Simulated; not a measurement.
Consider SnI2 (slab).

Input

```
crystal:
  lattice:
    - [4.4687317245, 0.0, 0.0]
    - [-2.2343658623, 3.8700351961, 0.0]
    - [0.0, 0.0, 25.0196752768]
  atoms:
    - { symbol: Sn, position: [0.0, 0.0, 0.254996068] }
    - { symbol: I, position: [0.3333333333, 0.6666666667, 0.3301336867] }
    - { symbol: I, position: [0.6666666667, 0.3333333333, 0.1798584494] }
    - { symbol: Sn, position: [-0.2222222222, 0.7777777778, 0.5483586939] }
    - { symbol: I, position: [0.1111111111, 1.4444444444, 0.6234963126] }
    - { symbol: I, position: [0.4444444444, 1.1111111111, 0.4732210753] }
basis:
  ecutwfc: 420
kpoints:
  mp_grid: { grid: [6, 6, 1] }
hamiltonian:
  xc: pbe
  dispersion: d3bj
scf:
  occupations: { method: gaussian, width: 0.05 }
output:
  forces: true
  eigenvalues: true
  write_density: true
  write_potential: true
  elf: true
  volumetric_format: npy
efield:
  axis: 3
  dipole_correction: true
  ramp_width: 0.04
```

Command:

```sh
dft run input.yaml --threads 1 --pin off --max-ram 3072MiB --backend cpu --events-out ev --progress --plain --runs-dir out
```

Theory: DFT PBE+D3(BJ), scalar-relativistic, plane waves, PAW.

Question: What can the converged valence pseudo-density and electron localisation function tell about the bonding?

Answer: Sn–I (3.19 Å): ρ is about 0.21 e/Å³ halfway; the ELF peaks at about 0.70 in the valence shell of I, 1.2 Å from its nucleus, and drops to about 0.30 between the two atoms.

Question: Metal or insulator at this level of theory?

Answer: It is gapped, with a Kohn–Sham gap of 1.9 eV on the k-point mesh (the band edges may lie off the mesh, which would make the gap smaller).

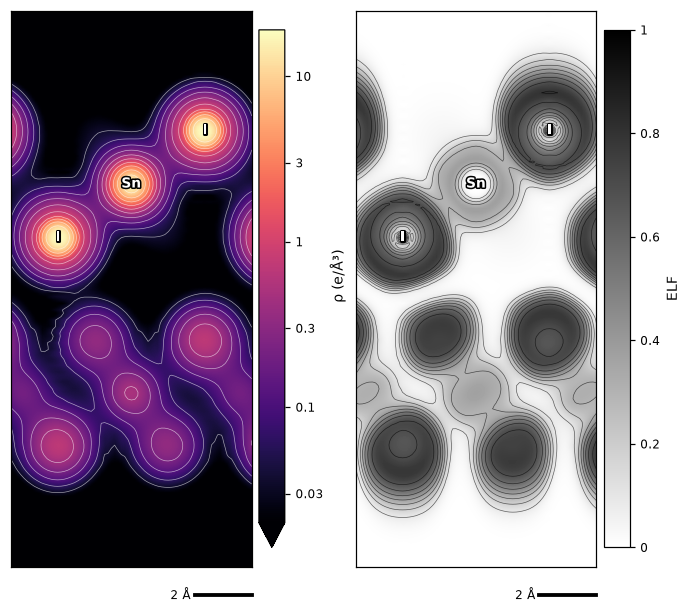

Computed valence pseudo-density and electron localisation function on the (110) plane of the calculation cell, a cut from vacuum to vacuum, in this order. 

Core electrons are frozen (PAW), and the valence fields are smoothed inside the atomic spheres.

Cost: the PBE+D3(BJ) single point behind this (6 atoms in its input) needed 48 s of wall time on one thread of Intel Xeon Platinum 8259CL (Skylake/Cascade Lake), with a peak memory of 0.77 GiB. The host was shared, and the program was a development build.
